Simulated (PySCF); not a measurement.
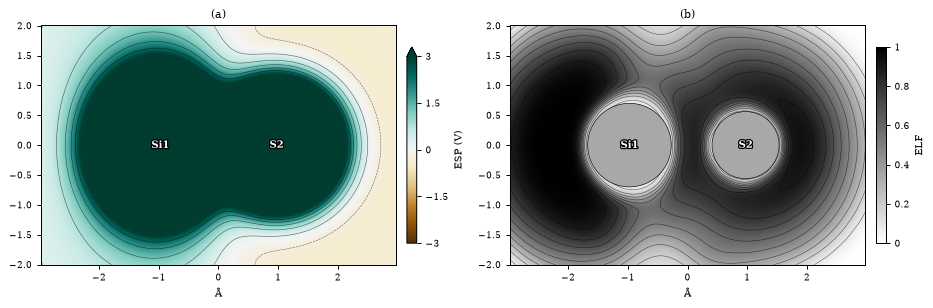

Figure. SiS. (a) molecular electrostatic potential; (b) electron localisation function on a plane that holds the molecular axis. Grey discs cover the atomic cores in the ELF map.

These are results of PBE0/x2c-SVPall, spin-free X2C-1e, Gaussian nucleus, at a bond length of 1.944 Å in PySCF 2.14.0, not measurements.

Question: Describe what can be read from this map.

Answer: The plane passes through Si and S nuclei.
Si–S (1.94 Å): the ELF peaks at about 0.85 between the atoms; a covalent bond.
The ELF also peaks beside S2 and Si1, away from the bonds: lone-pair regions.
Outside the dense part of the molecule the potential is most negative (−0.5 V) near S2.
